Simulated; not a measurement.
## Run report: Eu4F, single-point calculation (part 1 of 3)

- system: Eu4F (slab, 5 atoms in the cell)
- method: DFT, PBE, plane waves, PAW, spin-polarised

Figures and captions count atoms from 1; the log counts them from 0 in places.

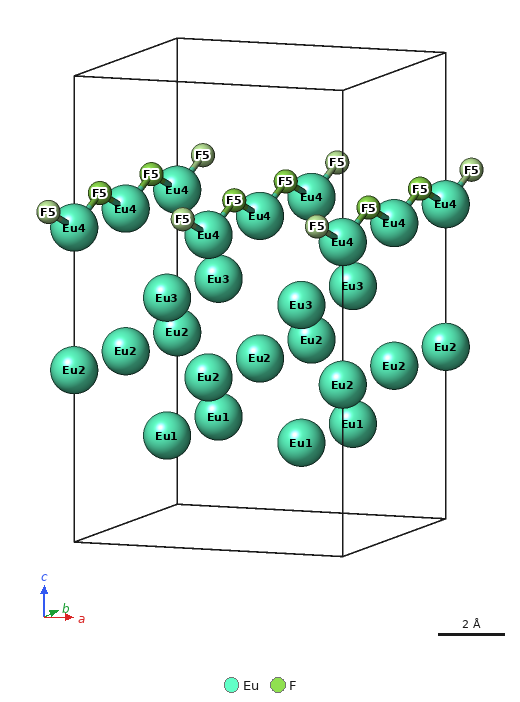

Figure 1. The structure as given in the input (ball-and-stick view of the 2 × 2 repeat of the cell, with the vacuum cut short, seen slightly off an axis; neighbours outside the cell are drawn fainter; atoms are numbered from 1 in the order of the input).

Input file
```yaml
crystal:
  lattice:
    - [4.3850323288, 0.0, 0.0]
    - [0.0, 4.3850323288, 0.0]
    - [0.0, 0.0, 25.5775484932]
  atoms:
    - { symbol: Eu, position: [0.5, 0.5, 0.332322701], spin: 7.82 }
    - { symbol: Eu, position: [0.0, 0.0, 0.4180430414], spin: 7.79 }
    - { symbol: Eu, position: [0.5, 0.5, 0.4982521751], spin: 7.77 }
    - { symbol: Eu, position: [0.0, 0.0, 0.5897618697], spin: 7.82 }
    - { symbol: F, position: [0.0, 0.5, 0.6199098741], spin: 1.0 }
basis:
  ecutwfc: 420
kpoints:
  mp_grid: { grid: [7, 7, 1] }
hamiltonian:
  xc: pbe
scf:
  occupations: { method: fermi_dirac, width: 0.05 }
  lower_state_search: "off"
output:
  forces: true
  eigenvalues: true
magnetization:
  spin_polarized: true
efield:
  axis: 3
  dipole_correction: true
  ramp_width: 0.04
```

Hardware: 4 threads of Arm Neoverse V2, 24 GiB of memory available, shared host.

Launched with:
```bash
dft run input.yaml --threads 4 --pin off --max-ram 10240MiB --backend cpu --events-out ev --progress --plain --runs-dir out
```

What the program printed
```
Engine: dft, aarch64-unknown-linux-gnu
Pseudopotentials: kind: paw
Pseudopotential: Eu, paw, valence charge 17, recommended cutoff 420 eV (normal), Eu.paw
Pseudopotential: F, paw, valence charge 7, recommended cutoff 420 eV (normal), F.paw
Functional definition: PBE
  parameter kappa = 0.804
  parameter beta = 0.06672455060314922
  exchange = pbe_x(kappa = kappa, mu = beta*pi^2/3)
  correlation = pbe_c(beta = beta)
Crystal: 5 atoms, lattice volume = 491.818 Å³
Basis set: ecut = 420 eV, 9661 PW (Γ), exchange–correlation on 60×60×360 points (8 copies of the dense FFT grid, shifted against one another)
Bands: 65, of which v1, the nominal top of the filled ones, is band 38 counted from 1 (37 counted from 0)
Symmetry: 4 space group operations
k-points: 16 of 49
Non-local potential: Eu, projectors of the file, l = 0: 3, l = 1: 2, l = 2: 2, l = 3: 3
Non-local potential: F, projectors of the file, l = 0: 2, l = 1: 2, l = 2: 1
PAW form: soft (Blöchl's): semilocal exchange-correlation on the pseudo side does not see the compensation charge
PAW one-centre angular grid: Eu, 590 points (default); XC on 64 Gauss nodes
PAW one-centre angular grid: F, 110 points (default); XC on 64 Gauss nodes
Initial density: superposition of atomic densities (neutral atoms: chi_scale 0, normalization atom)
Starting moments: Σ|m| = 32.2 μB on 5 of 5 sites
Initial wavefunctions: pseudopotential atomic-orbital guess
Functional: x = pbe(κ = 0.804, μ = 0.2195149727645171), c = pbe(β = 0.06672455060314922)
```

The run behind this (5 atoms in its input) needed 68 s of wall time on 4 threads of Arm Neoverse V2. The machine was shared, and the program was a development build.
